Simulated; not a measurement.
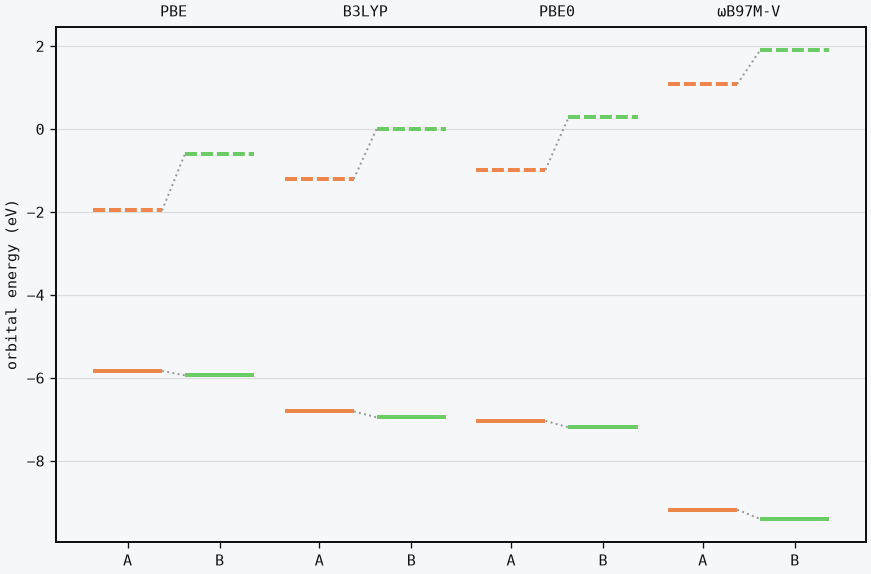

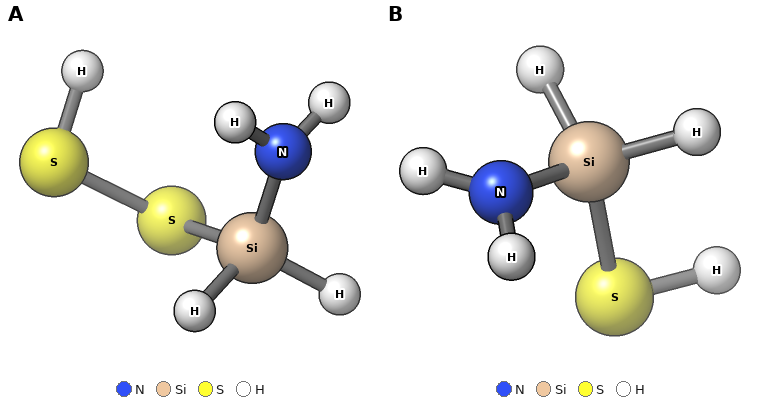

One change: A, SiNH₅S₂ (SMILES N[SiH2]SS), becomes B, SiNH₅S (SMILES N[SiH2]S). SH on S is replaced by H. HOMO (solid) and LUMO (dashed) computed in def2-TZVPP at PBE0-D4/def2-TZVP geometries, both minima by their frequencies, gas phase. Empty levels above zero depend strongly on the basis.

Question: What does the change do to HOMO and LUMO?

Answer: PBE: the HOMO falls by 0.11 eV, the LUMO rises by 1.37 eV, and the separation goes from 3.87 to 5.34 eV. B3LYP: the HOMO falls by 0.15 eV, the LUMO rises by 1.21 eV, and the separation goes from 5.60 to 6.96 eV. PBE0: the HOMO falls by 0.16 eV, the LUMO rises by 1.26 eV, and the separation goes from 6.05 to 7.47 eV. ωB97M-V: the HOMO falls by 0.23 eV, the LUMO rises by 0.82 eV, and the separation goes from 10.26 to 11.31 eV.

Question: Do the functionals agree on the effect?

Answer: They agree on the direction for both levels; the HOMO shift lies between −0.23 and −0.11 eV and the LUMO shift between 0.82 and 1.37 eV, while the separations themselves differ by up to 6.4 eV between functionals.

Note: one conformer of each flexible molecule.
